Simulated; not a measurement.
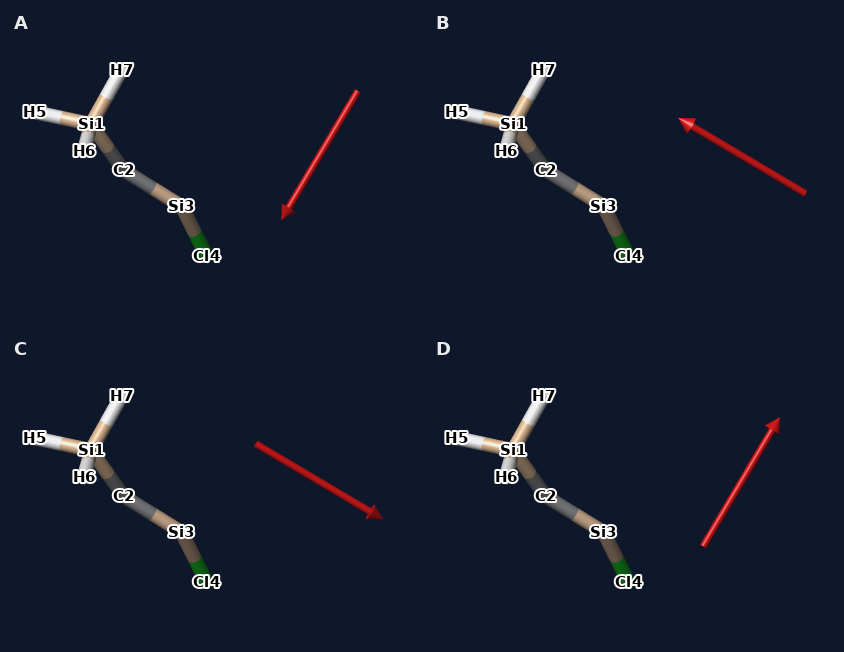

The same molecule four times, each with an arrow. The computed structure is the end point of a PBE0-D4/def2-TZVP optimisation. No frequency run is at hand to confirm it as a minimum. Properties computed with RKS PBE0-D4/def2-TZVP.

Which arrow points along the dipole moment, from the negative to the positive end?

Answer. C. The dipole moment is 1.51 D; it points from the side of H5 to the side of Cl4 (the outermost atoms at the two ends).

Cost: the PBE0-D4/def2-TZVP run behind this (7 atoms in its input) needed 23 s (wall time) on 2 threads of Intel Xeon 6975P-C. The host was shared with other jobs. The program was a development build.
